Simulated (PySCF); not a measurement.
**Single-point calculation of C2H5ClOSi**

The run: single-point calculation of C2H5ClOSi. Method and program: HF/cc-pVDZ, RHF (PySCF 2.14.0).

The geometry comes from this level: PBE0-D4/def2-TZVP.

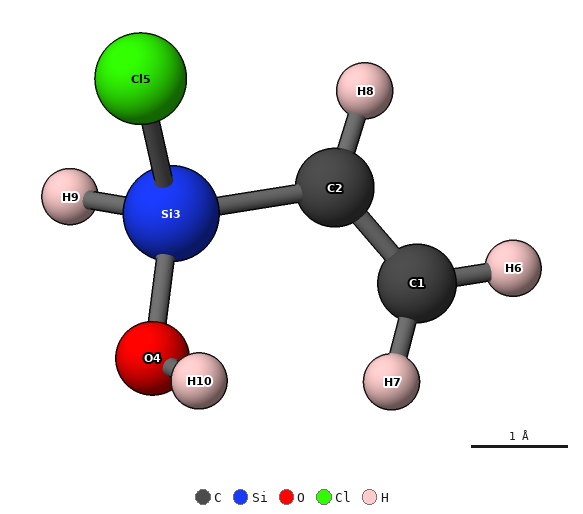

Figure 1. The structure as given in the input (ball-and-stick view, seen at a tilt; atoms are numbered from 1 in the order of the input).

Input (calc.py)
```python
from pyscf import gto

mol = gto.M(
    atom='''
C     -3.033199     0.573343     0.544052
C     -0.918218    -0.323710     1.566205
Si     1.955489    -0.921241    -0.327112
O      1.742516     0.285160    -3.163968
Cl     4.955996     0.639672     1.609858
H     -4.723937     0.920675     1.655211
H     -3.164913     0.992106    -1.461514
H     -0.883636    -0.722442     3.583677
H      2.514281    -3.630542    -0.683703
H      1.712470     2.090415    -3.316469
''',
    max_memory=1860,
    basis='cc-pvdz',
    unit='bohr',
    charge=0,
    spin=0,
    verbose=4,
)

calc0 = mol.RHF()
calc0.conv_tol = 1e-06
calc0.kernel()

e_final = calc0.e_tot
print('E = %.10f Eh' % e_final)
```

Launch command:
```bash
OMP_NUM_THREADS=1 python calc.py
```

What the program printed
```
PySCF version 2.14.0

[INPUT] num. atoms = 10
[INPUT] num. electrons = 56
[INPUT] charge = 0
[INPUT] spin (= nelec alpha-beta = 2S) = 0
[INPUT] symmetry False subgroup None
[INPUT] Mole.unit = bohr
[INPUT] Symbol           X                Y                Z      unit          X                Y                Z       unit  Magmom
[INPUT]  1 C     -1.605099786985   0.303400049641   0.287899919955 AA   -3.033199000000   0.573343000000   0.544052000000 Bohr   0.0
[INPUT]  2 C     -0.485900040257  -0.171299954947   0.828799993629 AA   -0.918218000000  -0.323710000000   1.566205000000 Bohr   0.0
[INPUT]  3 Si     1.034800215005  -0.487499742965  -0.173100215818 AA    1.955489000000  -0.921241000000  -0.327112000000 Bohr   0.0
[INPUT]  4 O      0.922099756863   0.150900173466  -1.674299761680 AA    1.742516000000   0.285160000000  -3.163968000000 Bohr   0.0
[INPUT]  5 Cl     2.622600140611   0.338499844864   0.851900166417 AA    4.955996000000   0.639672000000   1.609858000000 Bohr   0.0
[INPUT]  6 H     -2.499799806222   0.487200228664   0.875899940464 AA   -4.723937000000   0.920675000000   1.655211000000 Bohr   0.0
[INPUT]  7 H     -1.674799834144   0.524999886017  -0.773399902241 AA   -3.164913000000   0.992106000000  -1.461514000000 Bohr   0.0
[INPUT]  8 H     -0.467600033949  -0.382299842611   1.896400199698 AA   -0.883636000000  -0.722442000000   3.583677000000 Bohr   0.0
[INPUT]  9 H      1.330500207049  -1.921200089688  -0.361800046638 AA    2.514281000000  -3.630542000000  -0.683703000000 Bohr   0.0
[INPUT] 10 H      0.906200098384   1.106199979365  -1.754999815523 AA    1.712470000000   2.090415000000  -3.316469000000 Bohr   0.0

nuclear repulsion = 278.298003665755
number of shells = 40
number of NR pGTOs = 195
number of NR cGTOs = 103
basis = cc-pvdz
ecp = {}

******** <class 'pyscf.scf.hf.RHF'> ********
method = RHF
initial guess = minao
damping factor = 0
level_shift factor = 0
DIIS = <class 'pyscf.scf.diis.CDIIS'>
diis_start_cycle = 1
diis_space = 8
diis_damp = 0
SCF conv_tol = 1e-06
SCF conv_tol_grad = None
SCF max_cycles = 50
direct_scf = True
direct_scf_tol = 1e-13
Set gradient conv threshold to 0.001
Initial guess from minao.
init E= -902.627692949668
  HOMO = -0.293572243492559  LUMO = 0.0223259882083089  gap/eV = 8.59603
cycle= 1 E= -901.947916724848  delta_E= 0.68  |g|= 0.563  |ddm|= 2.66
  HOMO = -0.424056895736075  LUMO = 0.0860211211803366  gap/eV = 13.87993
cycle= 2 E= -902.01656368644  delta_E= -0.0686  |g|= 0.29  |ddm|= 0.642
  HOMO = -0.397641433982272  LUMO = 0.116098286590349  gap/eV = 13.97957
cycle= 3 E= -902.03353827663  delta_E= -0.017  |g|= 0.0599  |ddm|= 0.217
  HOMO = -0.39338045812697  LUMO = 0.122626066392172  gap/eV = 14.04125
cycle= 4 E= -902.03462392943  delta_E= -0.00109  |g|= 0.0133  |ddm|= 0.0716
  HOMO = -0.394468777894654  LUMO = 0.121406864478763  gap/eV = 14.03769
cycle= 5 E= -902.034683966453  delta_E= -6e-05  |g|= 0.00257  |ddm|= 0.0176
  HOMO = -0.394229637560713  LUMO = 0.121556258406995  gap/eV = 14.03525
cycle= 6 E= -902.03468717527  delta_E= -3.21e-06  |g|= 0.000757  |ddm|= 0.00406
  HOMO = -0.39418836132818  LUMO = 0.121556289108641  gap/eV = 14.03413
cycle= 7 E= -902.034687543579  delta_E= -3.68e-07  |g|= 0.000332  |ddm|= 0.00139
  HOMO = -0.394180508497061  LUMO = 0.121554816307439  gap/eV = 14.03387
Extra cycle  E= -902.034687585342  delta_E= -4.18e-08  |g|= 0.000165  |ddm|= 0.000464
converged SCF energy = -902.034687585342
E = -902.0346875853 Eh
```

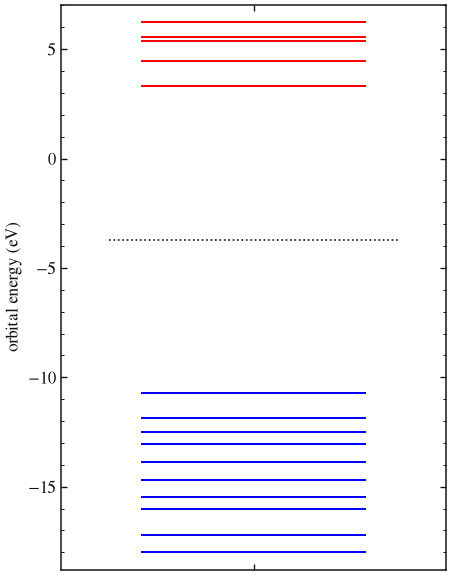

Figure 2. Orbital energies near the frontier; the dotted line parts filled from empty levels, and levels within 0.02 eV of each other stand side by side. Highest filled −10.73 eV, lowest empty 3.31 eV, 14.04 eV apart.

Key numbers

| quantity | value |
| --- | --- |
| outcome | converged |
| total energy | −902.034688 hartree |
| basis functions | 103 |
| HOMO | −10.73 eV |
| LUMO | 3.31 eV |
| dipole moment | 2.37 D |
| hardware | 1 thread of AMD EPYC (Zen 5), 16 GiB of memory available, shared host |
| wall time | 1.5 s |
| peak memory | 0.23 GiB |
